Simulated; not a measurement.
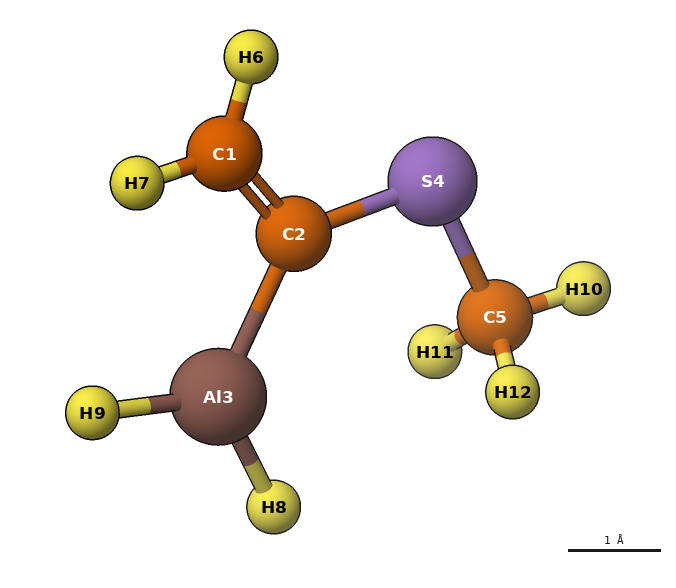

Orthographic view with a scale bar. Computed geometry: PBE-D4/def2-SVP optimisation. No frequency run is at hand to confirm it as a minimum.

Give an XYZ file in the frame of the picture: x to the right, y up, z towards the viewer, origin at the mean of the atomic positions.

```xyz
12
C3H7AlS
C   -1.14   1.48   1.14
C   -0.39   0.61   0.42
Al  -1.21  -1.17   0.26
S    1.13   1.18  -0.29
C    1.81  -0.30  -1.09
H   -0.85   2.54   1.32
H   -2.09   1.16   1.60
H   -0.60  -2.37  -0.61
H   -2.58  -1.34   1.07
H    2.77   0.01  -1.54
H    1.15  -0.68  -1.91
H    2.00  -1.12  -0.37
```

Timing: a run of the calculation behind this (12 atoms in its input) took 39 s on 4 threads of Arm Neoverse V1. The host was shared, and the program was a development build.
